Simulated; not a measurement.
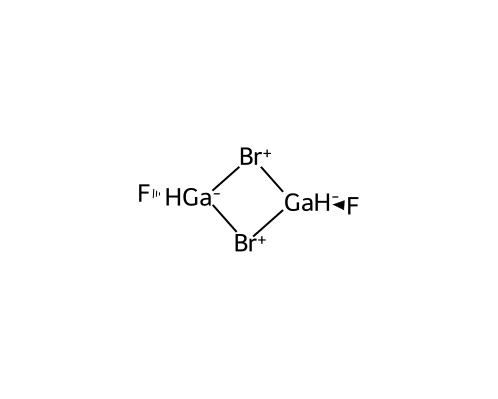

Structural formula above. The geometry was computed by an optimisation with PBE0-D4/def2-TZVP.

Describe the 3D structure.

The molecule is Br₂F₂Ga₂H₂. As SMILES it reads `[F][Ga@H-]1[Br+][Ga@H-]([F])[Br+]1`. Coordination, clear cases only: 2 Br bent.

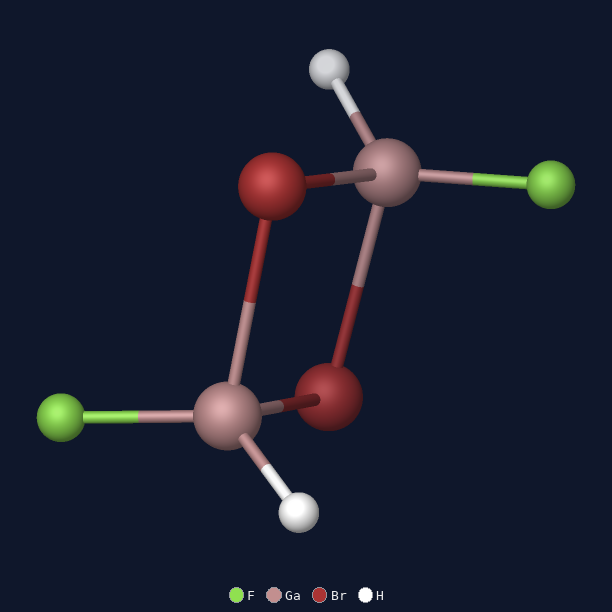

A run of the PBE0-D4/def2-TZVP relaxation behind this (8 atoms in its input) took 82 s of wall time on 4 threads of Arm Neoverse V2. The host was shared, and the program was a development build.
